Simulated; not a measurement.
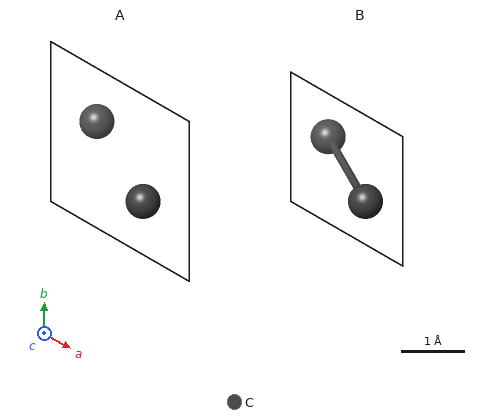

Two geometries of a crystal of C (built on the hcp_194 type) (coarse preliminary run), drawn at one scale. One is the start of a relaxation, the other its converged end. Style: ball-and-stick. Shown: the cell of the calculation, along the c axis.

All numbers below come from DFT PBEsol, scalar-relativistic, plane waves, PAW. Settings: plane-wave cutoff 420 eV; k-point mesh 9 × 9 × 4; occupations gaussian; smearing width 0.1 eV; no spin polarisation; cell and atoms relaxed; force threshold 0.04 eV/Å; at most 70 steps.

Which one is relaxed?

Answer. Structure B is the relaxed one. Case: hcp type (P6_3/mmc, No. 194). After 7 accepted moves (9 points after the start) the energy has fallen by 1.885 eV per cell of the calculation. All forces vanish by symmetry, so only the cell relaxes. The pressure goes from −34.46 to 0.03 GPa. The SCF was repeated twice at an unchanged geometry on a basis and grid sized afresh for the cell, which shifted the energy by 4.8 meV per cell of the calculation at most. The atoms keep their places relative to the cell (all moves are under 0.005 Å). The drawn cell changes as follows: a = b 2.568 → 2.078 Å (−19.1 %), c 4.168 → 3.477 Å (−16.6 %); the volume changes by −45.4 %. Among the contacts that change: C–C 2.568 → 2.078 Å, C–C 2.557 → 2.112 Å. The space group stays P6_3/mmc (No. 194).

Limits of the set-up: the k-point mesh is coarse for a cell with partly filled bands.

Time and hardware: the PBEsol cell relaxation behind this (2 atoms in its input) took 4.3 s of wall time on one thread (processor not recorded). The program was a development build.
